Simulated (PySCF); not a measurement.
```xyz
21

N     4.8695    1.5928   -0.2080
C     4.1214    0.7421   -0.0493
C     3.1440   -0.2969    0.1422
C     1.7265    0.2699    0.0495
Si    0.4163   -1.0897    0.2434
N    -1.1292   -0.3422    0.1504
Si   -1.6461    1.3428    0.0991
C    -3.4300    0.6585    0.0371
Si   -2.7145   -1.1096    0.1132
H     3.2968   -1.0634   -0.6224
H     3.3085   -0.7555    1.1209
H     1.6045    0.7722   -0.9110
H     1.5925    1.0339    0.8163
H     0.5649   -2.0769   -0.8363
H     0.5909   -1.7661    1.5394
H    -1.1721    2.0287   -1.1024
H    -1.2731    2.0686    1.3137
H    -3.9796    0.8941   -0.8687
H    -4.0636    0.9380    0.8728
H    -2.8740   -1.9439   -1.0766
H    -2.9627   -1.8805    1.3309
```

Geometry: GFN2-xTB.

The calculation used PySCF, PBE0/pcSseg-1, SCF density, gas phase, non-relativistic.

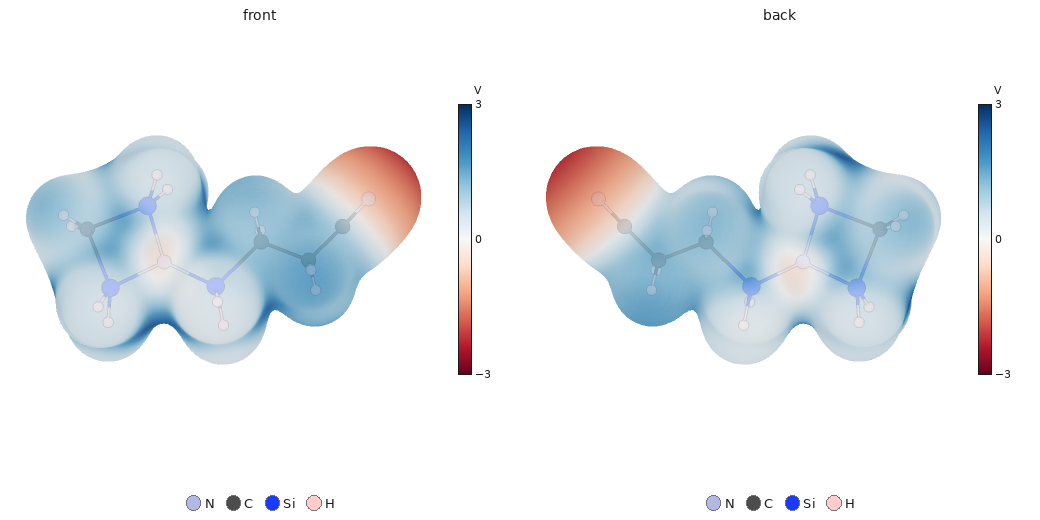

C4H12N2Si3 (SMILES N#CCC[SiH2]N1[SiH2]C[SiH2]1). The electrostatic potential painted on the density surface at 0.004 e/bohr³, seen from the front and from behind; red is negative and blue positive.

Where is the surface potential most negative and most positive?

The most negative region (about −2.2 V) lies over N1, the most positive (about +2.5 V) over Si5, Si7 and Si9. N1 is a likely acceptor of a hydrogen bond.

Cost: the PBE0/pcSseg-1 NMR shielding run behind this (21 atoms in its input) took 2 min on one thread of Arm Neoverse N1, with a peak memory of 1.1 GiB. The host was shared, so the time is rough.
